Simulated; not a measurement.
**C₃H₉BrOSi: density, localisation and related maps**

```xyz
15

C    -2.8256   -0.4550    1.6445
C    -2.3026    0.5670    0.6421
C    -3.1985    0.7219   -0.5830
Br    0.1533    2.7549   -1.3621
O    -0.9933    0.1329    0.2139
Si    0.3441    1.1222    0.1800
H    -2.8932   -1.4540    1.1679
H    -2.1472   -0.5330    2.5167
H    -3.8333   -0.1700    2.0077
H    -2.2140    1.5580    1.1509
H    -3.2804   -0.2459   -1.1180
H    -2.7791    1.4716   -1.2819
H    -4.2159    1.0477   -0.2868
H     0.5364    1.8244    1.4943
H     1.4979    0.2537   -0.1976
```

Geometry: PBE-D3(BJ)/def2-SVP.

Computed with isolated molecule in a Gaussian basis; Kohn-Sham density functional theory, functional PBE0.

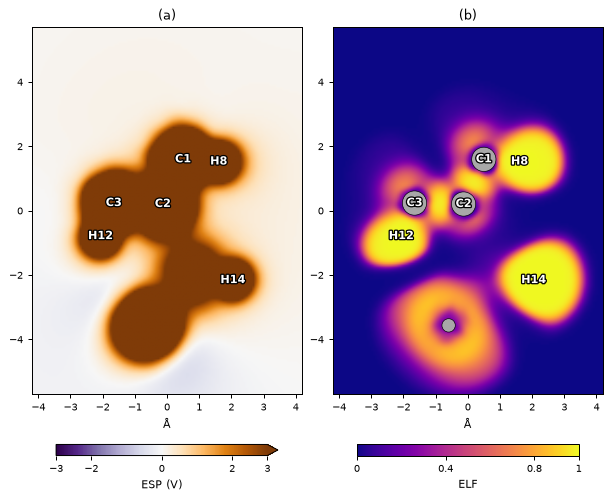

Figure 1. (a) electrostatic potential; (b) ELF on the plane of atoms C2, C1 and H8. Grey discs cover the atomic cores in the ELF map.

> Interpret the plot.

The section cuts through C and H sites. C–C (1.52 Å): the ELF peaks at about 0.95 between the atoms: localised, covalent bonding. C–H (1.11 Å): the ELF climbs to about 1 towards the hydrogen, as it does in any bond to H (a covalent bond by its length). The ELF also peaks beside Br4, away from the bonds: lone-pair regions. In this plane, outside the dense part of the molecule, the potential is most negative (−0.5 V) near Br4, which lies off the plane.

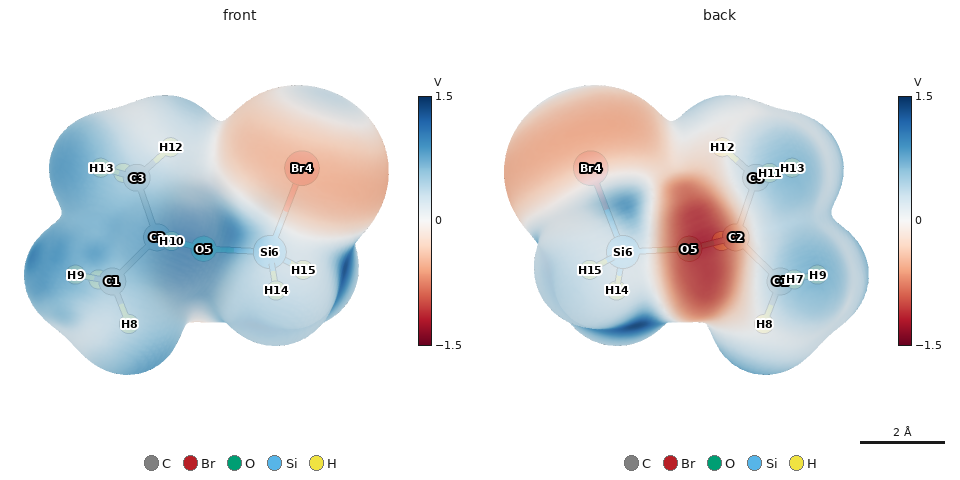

Figure 2. The molecular electrostatic potential painted on the density surface at 0.002 e/bohr³, seen from the front and from behind; the colour scale runs from red (negative) to blue (positive).

> Which sites attract a positive test charge, and which a negative one?

A positive charge is drawn to the negative regions and a negative charge to the positive ones. The most negative region (about −1.1 V) lies over O5, the most positive (about +1.3 V) over Si6. Br4 shows a σ-hole: about +0.3 V at the tip opposite its bond, against about −0.4 V on its flanks. O5 is a likely acceptor of a hydrogen bond.

> How polar is the molecule by this calculation?

Its dipole moment is 1.81 D.

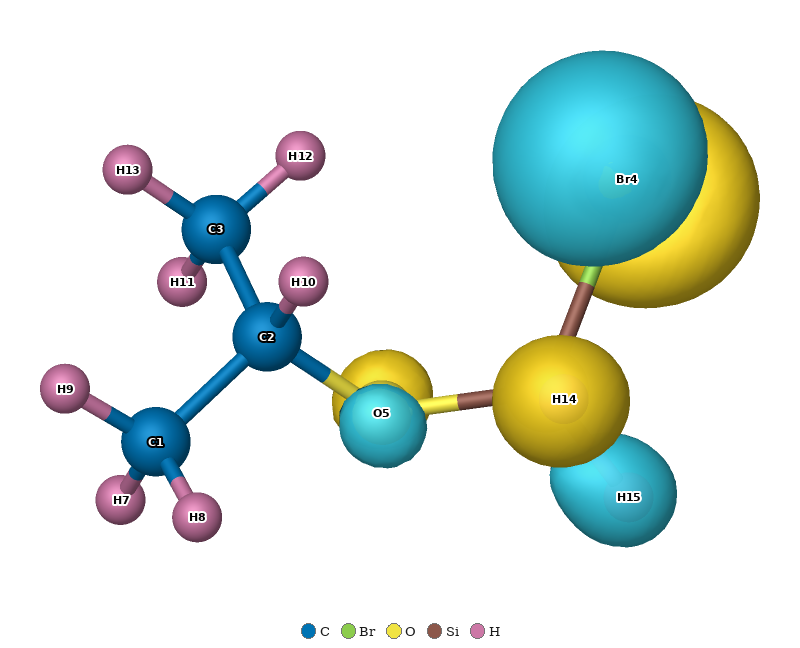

Figure 3. The HOMO at ±0.15 Å⁻³ᐟ² (yellow and cyan are the two phases), seen at a tilt.

> What is the character of this orbital?

Its weight (Hirshfeld) is mainly on Br4 (about 70 %), Si6 (about 10 %) and H14 (about 10 %); largely a lone pair of Br4. Its energy is −8.31 eV.

Timing: the run behind this (15 atoms in its input) took 8.4 s (wall time) on 4 threads of Arm Neoverse V1. Launch command: `dft run input.yaml --threads 4 --pin off --max-ram 7830MiB --events-out events.jsonl --progress --plain --runs-dir runs`. The host was shared, so the time is rough. The program was a development build.
